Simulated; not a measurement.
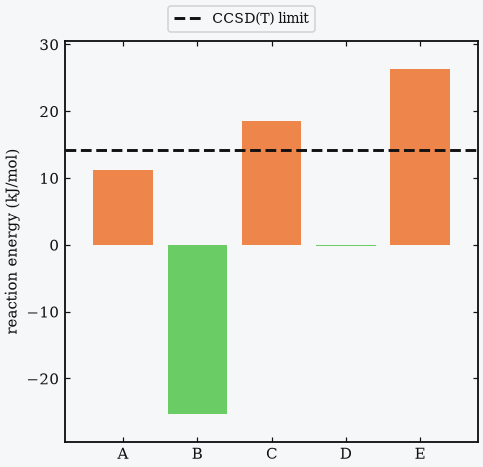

Electronic reaction energy of CH₅FSSiSn (F[SiH2][SnH]1[CH2][S]1) + H₂ ([H][H]) → CH₄SSn ([CH2]1[S][SnH2]1) + SiH₃F (F[SiH3]) (SMILES in brackets) at several levels (functionals in def2-TZVPP unless a basis is named), isolated molecules at PBE0-D4 triple-zeta geometries, minima by their frequencies, no zero-point or thermal terms. The line is frozen-core CCSD(T) at the basis limit (MP2 extrapolated from triple and quadruple zeta, plus CCSD(T) less MP2 in a smaller set). No dispersion term is added to PBE0. The distance of CCSD/def2-TZVPP to the limit includes basis error. Core potentials past Kr. The limit lies 8.0 kJ/mol from CCSD(T)/def2-TZVPP, so the line itself is uncertain by a part of that.

The letters stand for CCSD/def2-TZVPP, HF/def2-limit, PBE-D4, PBE0 and r2SCAN-D4. Which is which?

Answer. A: PBE0 (11.2 kJ/mol); B: HF/def2-limit (−25.3 kJ/mol); C: r2SCAN-D4 (18.6 kJ/mol); D: CCSD/def2-TZVPP (−0.2 kJ/mol); E: PBE-D4 (26.3 kJ/mol).

Note: outer-core shells are correlated without core-valence functions, which makes the correlated values less sure; spin-orbit coupling is left out, and with Sn it can shift these values; one conformer of each flexible molecule.
